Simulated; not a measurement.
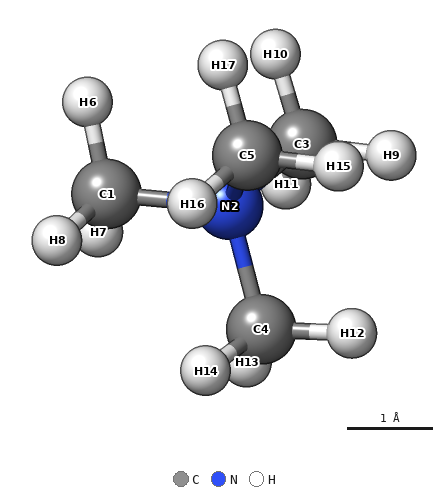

The structure (ball-and-stick view, seen at a tilt; atoms are numbered from 1 in the order of the input).

**Run report: C4H12N, single-point calculation**

C4H12N, multiplicity 2, computed with CCSD(T)/def2-SVP, UHF.

The geometry was optimised with wB97X-V/def2-SVP.

### The program's output
```
Functional definition: HF
  name "HF"
  exchange = exact_x
  correlation = 0
these checks for a lower state are left out or cut short: cluster_reference, increment
1372 factors; integrals over basis functions are off by at most 6.3e-4 eV
mean field evaluation 1: about -5780.5789 eV, gradient 2.2e1 eV
mean field evaluation 2: about -5780.5876 eV, gradient 2.2e1 eV
mean field evaluation 4: about -5783.7280 eV, gradient 3.0e0 eV
mean field evaluation 8: about -5783.8447 eV, gradient 2.1e-1 eV
mean field evaluation 16: about -5783.8474 eV, gradient 8.3e-2 eV
mean field -5783.84775655 eV, -212.5524846205 hartree, gradient 5.4e-6 eV, S^2 0.753756; 2 other end points of the search recorded, 0 dependent functions left out
5 core orbitals not correlated: weight in the atoms' cores, before any rotation towards them, 1.000 or more for the frozen orbitals, at most 0.000 for the correlated occupied ones
reference -5783.84775655 eV, -212.5524846205 hartree; 17, 16 occupied and 108, 109 virtual orbitals, 1372 factors
second order -21.59209222 eV of doubles, -0.00000000 eV of singles
cycle   1  -22.67518321 eV  change    -1.1e0 eV  update   1.0e-1
cycle   2  -23.29228857 eV  change   -6.2e-1 eV  update   2.8e-2
cycle   3  -23.40140192 eV  change   -1.1e-1 eV  update   1.5e-2
cycle   4  -23.40461988 eV  change   -3.2e-3 eV  update   6.8e-3
cycle   5  -23.40601291 eV  change   -1.4e-3 eV  update   5.5e-3
cycle   6  -23.40584401 eV  change    1.7e-4 eV  update   3.3e-3
cycle   7  -23.40559901 eV  change    2.5e-4 eV  update   9.8e-4
cycle   8  -23.40562405 eV  change   -2.5e-5 eV  update   1.5e-4
cycle   9  -23.40558522 eV  change    3.9e-5 eV  update   4.3e-5
cycle  10  -23.40556974 eV  change    1.5e-5 eV  update   1.2e-5
perturbative correction -0.77224682 eV, -0.0283795473 hartree
Total energy: -5808.02557311 eV, -213.4410029908 hartree
Checks for a lower state left out: cluster_reference, increment
```

The run was set up as follows.

### Input
```yaml
crystal:
  periodic: [false, false, false]
  atoms:
    - {symbol: C, position_ang: [-0.236663, 0.560073, -1.378125]}
    - {symbol: N, position_ang: [0.000001, 0.000000, 0.000000]}
    - {symbol: C, position_ang: [1.365476, 0.414123, 0.482605]}
    - {symbol: C, position_ang: [-0.080876, -1.503347, -0.048279]}
    - {symbol: C, position_ang: [-1.047932, 0.529150, 0.943799]}
    - {symbol: H, position_ang: [-0.166788, 1.662300, -1.287876]}
    - {symbol: H, position_ang: [0.556256, 0.142276, -2.029782]}
    - {symbol: H, position_ang: [-1.248536, 0.228445, -1.684830]}
    - {symbol: H, position_ang: [1.488830, -0.021067, 1.494200]}
    - {symbol: H, position_ang: [1.372262, 1.522089, 0.499830]}
    - {symbol: H, position_ang: [2.095477, 0.002213, -0.242213]}
    - {symbol: H, position_ang: [0.099194, -1.863095, 0.984236]}
    - {symbol: H, position_ang: [0.706036, -1.839981, -0.752110]}
    - {symbol: H, position_ang: [-1.098804, -1.753954, -0.407375]}
    - {symbol: H, position_ang: [-0.829709, 0.089590, 1.937327]}
    - {symbol: H, position_ang: [-2.027878, 0.198582, 0.545852]}
    - {symbol: H, position_ang: [-0.946326, 1.632603, 0.942740]}
basis:
  gaussian: {orbitals: def2-SVP}
magnetization: {spin_polarized: true, initial_magnetization: 1}
correlation: {method: ccsd_t, frozen_orbitals: {C: 1, H: 0, "N": 1}}
scf: {omitted_lower_state_checks: [cluster_reference, increment]}
```

Run as:
```bash
dft run run.yaml --threads 8 --pin off --max-ram 17400MiB --events-out events.jsonl --progress --plain --runs-dir runs
```

### Summary

```tsv
quantity	value
outcome	converged
total energy	−213.441003 hartree
SCF energy	−212.552485 hartree
MP2 energy	−213.345979 hartree
CCSD energy	−213.412623 hartree
correlation energy	−0.888518 hartree
(T) correction	−0.028380 hartree
basis functions	130
T1 diagnostic	0.013
⟨S²⟩	0.754
SCF solution under orbital rotations	stable
hardware	8 threads of Arm Neoverse V2, 24 GiB of memory available, shared host
wall time	7.2 s (CPU time 47 s)
peak memory	1.4 GiB
```
